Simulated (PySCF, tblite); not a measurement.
**C6H10GaNO: geometry, infrared bands and NMR shifts**

Aim: predict the infrared bands and NMR shifts of C6H10GaNO (`C#[C][Ga@H-]([CH2]OC)[N+]#CC`).

Programs: tblite 0.8.0 and PySCF 2.14.0, with density-fitted response routines of our own. Each step states its level of theory. These are calculated values for one molecule in the gas phase, unless marked as measured. Atoms are numbered from 0 throughout.

### Step 1. The starting structure

19 atoms, charge 0, multiplicity 1; geometry from: force field or distance geometry start.

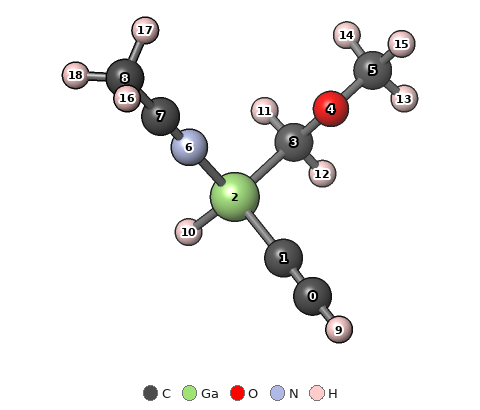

As it starts; carbon dark grey, gallium green, oxygen red, nitrogen light blue, hydrogen pink, atoms numbered.

### Step 2. Geometry optimisation with GFN2-xTB

What the job is given:

```
{"job": {"kind": "relax", "xc": "GFN2-xTB", "basis": "xTB"}, "charge": 0, "multiplicity": 1}
C     -0.687300    -3.123100    -1.735800
C     -0.360300    -2.430000    -0.814000
Ga     0.202100    -1.328000     0.701600
C     -1.344100    -0.179200     1.265900
O     -1.671900     0.690400     0.229800
C     -2.759000     1.501700     0.615000
N      1.611500    -0.224600     0.170400
C      2.493300     0.458400    -0.147200
C      3.599700     1.312400    -0.562200
H     -0.999300    -3.723400    -2.547900
H      0.655900    -2.262800     1.920000
H     -1.024100     0.367200     2.183700
H     -2.195500    -0.867100     1.521500
H     -3.654400     0.889400     0.828500
H     -2.492700     2.135600     1.501900
H     -3.006600     2.190700    -0.204300
H      3.967300     0.994000    -1.553600
H      3.241100     2.360300    -0.625500
H      4.414500     1.247200     0.186000
```

Run with:

```console
> OMP_NUM_THREADS=1 python probes_run.py task.json out
```

This one command runs all jobs of the session in turn.

Standard output:

```text
step      E/eV     max force
  0    -706.84273    1.881
  1    -706.94513    2.534
  2    -707.04164    1.847
  3    -707.08109    1.378
  4    -707.09553    1.722
  5    -707.13296    0.556
  6    -707.15971    0.522
  7    -707.18780    0.738
  8    -707.20591    0.410
  9    -707.21793    0.310
 10    -707.23080    0.294
 11    -707.23936    0.334
 12    -707.24441    0.235
 13    -707.24927    0.195
 14    -707.25506    0.275
 15    -707.26157    0.292
 16    -707.26780    0.260
 17    -707.27301    0.212
 18    -707.27728    0.167
 19    -707.28090    0.199
 20    -707.28408    0.162
 21    -707.28723    0.206
 22    -707.29096    0.198
 23    -707.29548    0.239
 24    -707.30012    0.219
 25    -707.30438    0.165
 26    -707.30861    0.160
 27    -707.31328    0.222
 28    -707.31857    0.270
 29    -707.32399    0.225
 30    -707.32929    0.191
 31    -707.33537    0.195
 32    -707.34331    0.299
 33    -707.35136    0.306
 34    -707.35694    0.243
 35    -707.36121    0.152
 36    -707.36506    0.132
 37    -707.36855    0.205
 38    -707.37158    0.155
 39    -707.37340    0.181
 40    -707.37409    0.189
 41    -707.37511    0.091
 42    -707.37598    0.061
 43    -707.37698    0.053
 44    -707.37783    0.058
 45    -707.37855    0.070
 46    -707.37931    0.072
 47    -707.38029    0.087
 48    -707.38144    0.115
 49    -707.38257    0.099
 50    -707.38351    0.079
 51    -707.38433    0.070
 52    -707.38511    0.063
 53    -707.38588    0.058
 54    -707.38664    0.069
 55    -707.38742    0.081
 56    -707.38820    0.079
 57    -707.38892    0.059
 58    -707.38956    0.066
 59    -707.39011    0.070
 60    -707.39057    0.053
 61    -707.39095    0.041
 62    -707.39123    0.035
 63    -707.39146    0.038
 64    -707.39168    0.039
 65    -707.39197    0.046
 66    -707.39241    0.050
 67    -707.39301    0.077
 68    -707.39376    0.099
 69    -707.39460    0.099
 70    -707.39555    0.077
 71    -707.39661    0.082
 72    -707.39766    0.078
 73    -707.39845    0.064
 74    -707.39895    0.047
 75    -707.39927    0.039
 76    -707.39949    0.039
 77    -707.39966    0.052
 78    -707.39982    0.040
 79    -707.40008    0.041
 80    -707.40037    0.053
 81    -707.40081    0.063
 82    -707.40118    0.042
 83    -707.40141    0.038
 84    -707.40158    0.037
 85    -707.40179    0.040
 86    -707.40210    0.053
 87    -707.40252    0.045
 88    -707.40296    0.046
 89    -707.40338    0.052
 90    -707.40384    0.058
 91    -707.40438    0.066
 92    -707.40490    0.041
 93    -707.40525    0.055
 94    -707.40545    0.038
 95    -707.40562    0.040
 96    -707.40587    0.039
 97    -707.40612    0.032
 98    -707.40641    0.027
 99    -707.40662    0.030
100    -707.40679    0.036
101    -707.40698    0.037
102    -707.40727    0.042
103    -707.40766    0.057
104    -707.40804    0.075
105    -707.40820    0.181
106    -707.40849    0.036
107    -707.40863    0.065
108    -707.40880    0.044
109    -707.40910    0.044
110    -707.40942    0.072
111    -707.40975    0.074
112    -707.41023    0.051
113    -707.41083    0.109
114    -707.41136    0.092
115    -707.41218    0.055
116    -707.41277    0.044
117    -707.41305    0.043
118    -707.41319    0.063
119    -707.41339    0.073
120    -707.41360    0.060
121    -707.41378    0.026
122    -707.41390    0.028
123    -707.41401    0.041
124    -707.41412    0.045
125    -707.41421    0.060
126    -707.41428    0.028
127    -707.41435    0.026
128    -707.41444    0.028
129    -707.41460    0.046
130    -707.41481    0.060
131    -707.41505    0.046
132    -707.41524    0.030
133    -707.41540    0.026
134    -707.41556    0.027
135    -707.41573    0.028
136    -707.41594    0.034
137    -707.41622    0.044
138    -707.41657    0.054
139    -707.41698    0.060
140    -707.41745    0.062
141    -707.41800    0.056
142    -707.41858    0.050
143    -707.41916    0.087
144    -707.41975    0.058
145    -707.42027    0.130
146    -707.42088    0.082
147    -707.42155    0.087
148    -707.42238    0.058
149    -707.42290    0.046
150    -707.42340    0.082
151    -707.42373    0.051
152    -707.42403    0.059
153    -707.42428    0.044
154    -707.42443    0.040
155    -707.42456    0.034
156    -707.42471    0.059
157    -707.42483    0.033
158    -707.42496    0.030
159    -707.42507    0.032
160    -707.42518    0.019
161    -707.42529    0.032
162    -707.42541    0.041
163    -707.42553    0.026
164    -707.42564    0.021
165    -707.42575    0.038
166    -707.42585    0.044
167    -707.42595    0.060
168    -707.42604    0.047
169    -707.42612    0.035
170    -707.42618    0.018
171    -707.42623    0.017
172    -707.42628    0.025
173    -707.42633    0.017
174    -707.42635    0.024
175    -707.42637    0.011
176    -707.42638    0.008
```

Relaxation path: (not every step is listed)

```csv
step,energy from step 0 (eV),largest force (eV/Å)
0,0.0000,1.8809
1,-0.1024,2.5341
2,-0.1989,1.8474
3,-0.2384,1.3780
4,-0.2528,1.7222
5,-0.2902,0.5562
6,-0.3170,0.5219
7,-0.3451,0.7383
8,-0.3632,0.4105
24,-0.4574,0.2190
40,-0.5314,0.1892
56,-0.5455,0.0787
72,-0.5549,0.0780
88,-0.5602,0.0458
104,-0.5653,0.0752
120,-0.5709,0.0604
136,-0.5732,0.0336
152,-0.5813,0.0594
168,-0.5833,0.0467
171,-0.5835,0.0170
172,-0.5836,0.0250
173,-0.5836,0.0175
174,-0.5836,0.0244
175,-0.5836,0.0112
176,-0.5837,0.0079
```

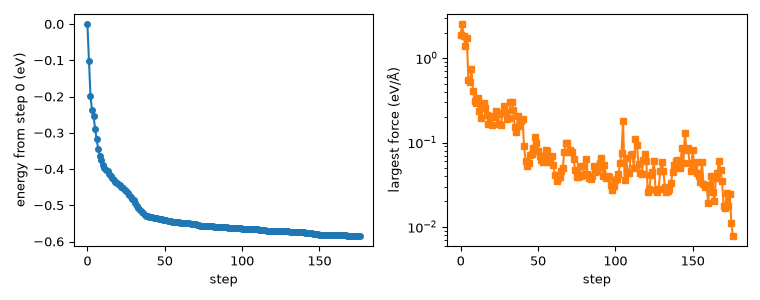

Energy and largest force along the relaxation.

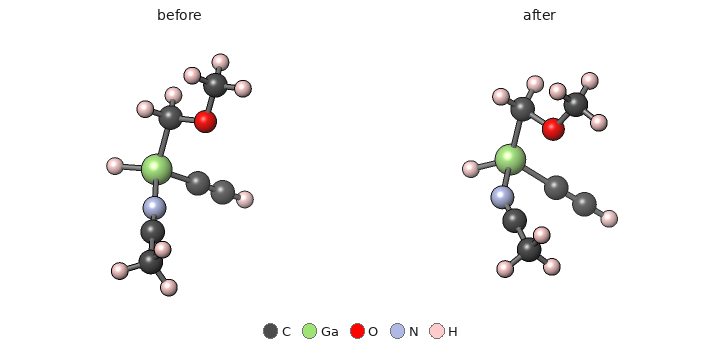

The geometry before (left) and after (right).

Distances of close pairs at the start and the end, largest changes first:

```csv
bond,before (Å),after (Å),change (Å)
Ga2–N6,1.867,2.064,+0.197
C3–O4,1.392,1.438,+0.046
Ga2–H10,1.601,1.556,-0.046
C7–C8,1.458,1.424,-0.034
C5–H14,1.122,1.099,-0.023
C3–H12,1.124,1.101,-0.023
C8–H17,1.109,1.090,-0.020
C8–H18,1.108,1.090,-0.018
```

The final coordinates are the input of the step that follows.

### Step 3. Harmonic vibrations with GFN2-xTB

What the job is given:

```
{"job": {"kind": "ir", "xc": "GFN2-xTB", "basis": "xTB"}, "charge": 0, "multiplicity": 1}
C     -0.232069    -2.603657    -1.854243
C     -0.132548    -2.207450    -0.717168
Ga    -0.016727    -1.615933     1.147734
C     -1.460699    -0.330751     1.743787
O     -1.256691     0.437113     0.545173
C     -2.172754     1.485216     0.373250
N      1.524960    -0.285581     0.811741
C      2.131814     0.369098     0.092523
C      2.902035     1.187018    -0.782867
H     -0.319574    -2.948202    -2.848643
H      0.778482    -2.574680     2.079937
H     -1.303695     0.305427     2.629339
H     -2.502750    -0.684309     1.785809
H     -3.203852     1.109877     0.357992
H     -2.080893     2.224809     1.180756
H     -1.949252     1.960377    -0.581954
H      2.906815     0.734477    -1.774609
H      2.453238     2.178248    -0.840685
H      3.924355     1.268152    -0.413990
```

Standard output:

```text
mode    cm-1     km/mol
  1      11.7      2.51
  2      18.3      2.09
  3      35.0      4.35
  4      49.0      0.15
  5      67.0      2.40
  6      88.6      0.26
  7      95.2      2.07
  8     130.0      3.05
  9     148.5      6.58
 10     207.8     11.35
 11     215.3     29.04
 12     218.7      6.57
 13     234.9     41.71
 14     338.0      7.92
 15     362.4      3.02
 16     369.0      1.39
 17     439.6     48.34
 18     507.1    101.17
 19     573.5    163.58
 20     581.9     98.33
 21     641.2    132.32
 22     672.1     65.22
 23     674.6     59.06
 24     925.0     28.13
 25     984.3     15.64
 26     988.5     15.50
 27    1011.0     12.87
 28    1072.0     65.74
 29    1135.6      0.57
 30    1138.7      2.76
 31    1165.0     31.14
 32    1231.2     27.59
 33    1354.5     44.60
 34    1391.9     18.06
 35    1395.2     19.65
 36    1407.3      2.84
 37    1470.3      2.14
 38    1472.0      2.56
 39    1492.1      2.17
 40    1686.9    436.93
 41    2141.0     19.33
 42    2376.7    259.39
 43    2807.7     87.85
 44    2842.3     59.11
 45    2882.6     64.43
 46    2912.0     60.26
 47    3003.4     31.33
 48    3014.3      0.67
 49    3015.8      0.38
 50    3019.1      0.65
 51    3305.9     11.74
```

Which atoms move in the most intense modes:

```csv
cm⁻¹,km/mol,atoms
507,101.2,H10 85 %
574,163.6,"H10 70 %, H11 11 %"
582,98.3,"C3 53 %, H11 11 %, Ga2 11 %, H12 11 %"
641,132.3,"H12 27 %, H11 24 %, H10 24 %, C3 14 %"
1072,65.7,"O4 54 %, C5 31 %, C3 10 %"
1687,436.9,H10 98 %
2377,259.4,"C7 61 %, N6 38 %"
2808,87.8,"H11 58 %, H12 33 %"
```

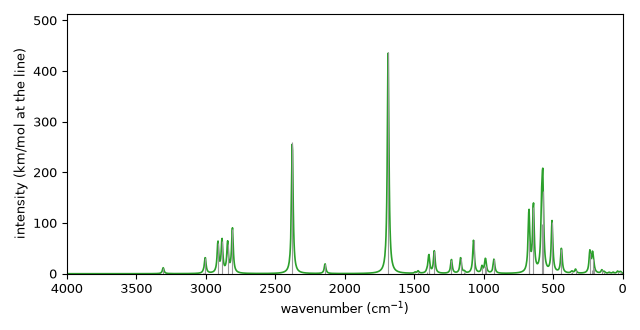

The infrared spectrum from these modes, unscaled. Lines are broadened to a width of 14 cm⁻¹ (Lorentzian).

### Step 4. Nuclear shieldings: PBE0/pcSseg-1

The job, as its differences from that of step 3:

```diff
@@ -1,2 +1,2 @@
-{"job": {"kind": "ir", "xc": "GFN2-xTB", "basis": "xTB"}, "charge": 0, "multiplicity": 1}
+{"job": {"kind": "nmr", "xc": "PBE0", "basis": "pcSseg-1"}, "charge": 0, "multiplicity": 1}
 C     -0.232069    -2.603657    -1.854243
```

Level: GIAO PBE0/pcSseg-1 NMR shielding, non-relativistic, gas phase.

Standard output:

```text
coarse grid: 73520 points
cycle   1  E = -2288.2707731950  dE =  4.213e-01  |g| = 1.170e+00  |ddm| = 4.095e+00
cycle   2  E = -2288.0370687432  dE =  2.337e-01  |g| = 1.618e+00  |ddm| = 1.909e+00
cycle   3  E = -2288.4123181428  dE = -3.752e-01  |g| = 4.056e-01  |ddm| = 1.287e+00
cycle   4  E = -2288.4438034595  dE = -3.149e-02  |g| = 1.191e-01  |ddm| = 2.822e-01
cycle   5  E = -2288.4462383964  dE = -2.435e-03  |g| = 3.868e-02  |ddm| = 9.183e-02
cycle   6  E = -2288.4465204283  dE = -2.820e-04  |g| = 8.287e-03  |ddm| = 3.077e-02
cycle   7  E = -2288.4465296718  dE = -9.243e-06  |g| = 3.032e-03  |ddm| = 6.937e-03
final grid: 156464 points
cycle   8  E = -2288.4465388046  dE =  6.748e-06  |g| = 6.061e-03  |ddm| = 6.261e-03
cycle   9  E = -2288.4465043901  dE =  3.441e-05  |g| = 1.323e-02  |ddm| = 1.196e-02
cycle  10  E = -2288.4465478005  dE = -4.341e-05  |g| = 6.362e-04  |ddm| = 8.316e-03
cycle  11  E = -2288.4465478995  dE = -9.899e-08  |g| = 1.410e-04  |ddm| = 5.711e-04
cycle  12  E = -2288.4465479037  dE = -4.248e-09  |g| = 1.649e-05  |ddm| = 8.384e-05
cycle  13  E = -2288.4465479038  dE = -5.775e-11  |g| = 5.660e-06  |ddm| = 1.663e-05
converged SCF energy = -2288.4465479038

GIAO shielding tensors (ppm)
atom      isotropic    diamagn.    paramagn.     s11        s22        s33       span
  0 C       90.761     263.584    -172.823      5.177      6.967    260.138    254.962
  1 C       82.738     265.260    -182.521    -21.505    -19.667    289.387    310.892
  2 Ga    1525.562    2634.480   -1108.918   1411.895   1526.363   1638.429    226.534
  3 C      116.733     254.442    -137.709     82.003     90.318    177.878     95.875
  4 O      323.708     404.656     -80.948    313.144    323.719    334.259     21.115
  5 C      120.335     244.931    -124.596     85.571     91.020    184.414     98.843
  6 N       17.435     340.202    -322.767   -137.575   -129.662    319.541    457.116
  7 C       56.547     272.047    -215.500    -56.204    -48.499    274.343    330.548
  8 C      185.827     250.836     -65.009    176.893    178.236    202.352     25.459
  9 H       30.295      35.111      -4.815     24.757     24.875     41.255     16.497
 10 H       27.444      26.613       0.832     21.066     22.298     38.970     17.904
 11 H       28.373      31.634      -3.261     25.367     26.192     33.559      8.192
 12 H       28.435      30.856      -2.421     25.524     26.454     33.326      7.802
 13 H       28.488      30.127      -1.639     24.571     26.322     34.572     10.001
 14 H       28.477      30.606      -2.129     24.436     26.309     34.687     10.252
 15 H       27.863      32.353      -4.490     23.561     25.398     34.631     11.070
 16 H       29.322      29.582      -0.260     24.352     27.899     35.716     11.364
 17 H       29.413      30.283      -0.871     24.151     27.904     36.184     12.032
 18 H       29.511      24.735       4.775     24.449     26.836     37.247     12.798
```

Run time: 95 s. Hardware: 1 thread of Arm Neoverse N1, shared host; peak memory 1.1 GiB.

The references, computed at this level on geometries of the same kind, shield at (ppm): 1H TMS 31.72, 13C TMS 186.9, 15N NH3 267.7, 17O H2O 336.1. Their shielding less the atom's gives the shift. The references are single molecules in the gas phase, so shifts against H2O, NH3, PH3, H3PO4 or CFCl3 are not on the usual liquid scales and can be off by tens of ppm. Atoms listed in one row are averaged.

```
        atoms                                 environment  σ (ppm)  δ (ppm)
           C7                       nitrilium-type carbon     56.5    130.4
           C1                               alkyne carbon     82.7    104.2
           C0                      terminal alkyne carbon     90.8     96.2
           C3                  sp3 CH2 bonded to Ga and O    116.7     70.2
           C5                   methyl carbon bonded to O    120.3     66.6
           C8                methyl carbon α to a nitrile    185.8      1.1
          H10           hydrogen on a Ga bonded to 2 C, N    27.44     4.27
H13, H14, H15     hydrogen on a methyl carbon bonded to O    28.28     3.44
          H11   hydrogen on an sp3 CH2 bonded to Ga and O    28.37     3.34
          H12   hydrogen on an sp3 CH2 bonded to Ga and O    28.43     3.28
H16, H17, H18  hydrogen on a methyl carbon α to a nitrile    29.42     2.30
           H9        hydrogen on a terminal alkyne carbon    30.30     1.42
          Ga2                      Ga bonded to 2 C, N, H     1526        –
           O4                                ether oxygen    323.7     12.4
           N6            donor nitrogen of a Lewis adduct     17.4    250.3
```

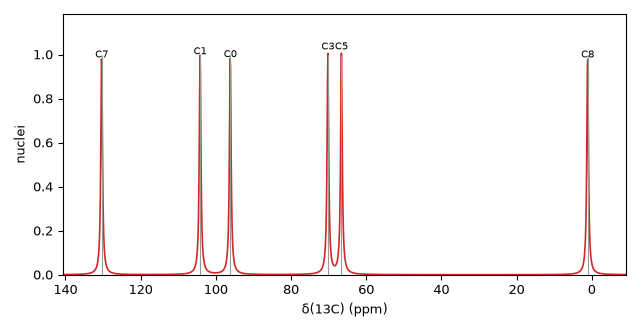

13C lines at the computed shifts, without couplings. Lines are broadened to a width of 0.52 ppm (Lorentzian).

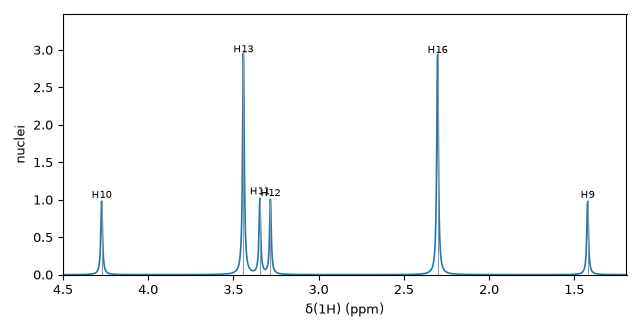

1H lines at the computed shifts, without couplings. Lines are broadened to a width of 0.01 ppm (Lorentzian).

Charges from the same density, by scheme (e):

| atoms | Mulliken | IAO | Hirshfeld | ESP fit |
| --- | --- | --- | --- | --- |
| C0 | -0.32 | -0.26 | -0.15 | -0.43 |
| C1 | -0.20 | -0.29 | -0.21 | -0.23 |
| Ga2 | 0.96 | 0.59 | 0.34 | 0.65 |
| C3 | -0.34 | -0.36 | -0.13 | -0.45 |
| O4 | -0.56 | -0.38 | -0.15 | -0.13 |
| C5 | 0.00 | -0.20 | -0.05 | -0.29 |
| N6 | -0.47 | -0.15 | -0.10 | -0.35 |
| C7 | 0.22 | 0.27 | 0.18 | 0.49 |
| C8 | -0.19 | -0.46 | -0.06 | -0.61 |

Hirshfeld charges:

C0 -0.15; C1 -0.21; Ga2 0.34; C3 -0.13; O4 -0.15; C5 -0.05; N6 -0.10; C7 0.18; C8 -0.06; H9 0.08; H10 -0.17; H11 0.02; H12 0.02; H13 0.04; H14 0.03; H15 0.04; H16 0.09; H17 0.09; H18 0.09

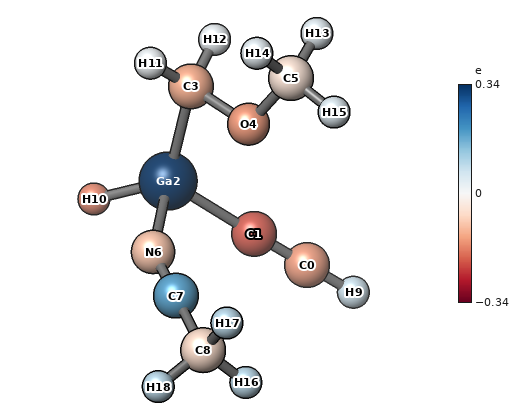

Hirshfeld charges, as colours on the atoms.

Mayer bond orders: C0–C1 2.67, C1–Ga2 0.70, Ga2–C3 0.72, C3–O4 0.84, O4–C5 0.94, Ga2–N6 0.23, N6–C7 2.78, C7–C8 1.07.

### Step 5. Summary of results

| quantity | value |
| --- | --- |
| strongest single infrared mode (GFN2-xTB) | 1687 cm⁻¹, 437 km/mol |
| zero-point energy (GFN2-xTB) | 84.8 kcal/mol |
| 13C shifts against TMS (PBE0/pcSseg-1) | 130.4, 104.2, 96.2, 70.2, 66.6, 1.1 ppm |
| 1H shifts against TMS (PBE0/pcSseg-1, means over atoms taken as alike) | 4.27, 3.44, 3.34, 3.28, 2.30, 1.42 ppm |
| 17O shifts against H2O (PBE0/pcSseg-1) | 12.4 ppm |
| 15N shifts against NH3 (PBE0/pcSseg-1) | 250.3 ppm |
| shieldings of Ga (PBE0/pcSseg-1) | Ga2 1525.6 ppm |

What this shows: Over 176 steps the energy fell by 0.584 eV; of the close pairs, Ga2–N6 changed most, 1.867 to 2.064 Å. No mode is imaginary among the 51: a minimum at this level. The strongest single mode, at 1687 cm⁻¹, moves mainly H10. GFN2-xTB is a fitted tight-binding method: band positions and strengths are rough. Its intensities can rank the bands wrongly. At PBE0/pcSseg-1: The widest tensor belongs to N6: span 457 ppm, with a paramagnetic part of -323 ppm. Spin-orbit coupling is left out, which matters for shieldings and couplings at and beside the heavy atoms.
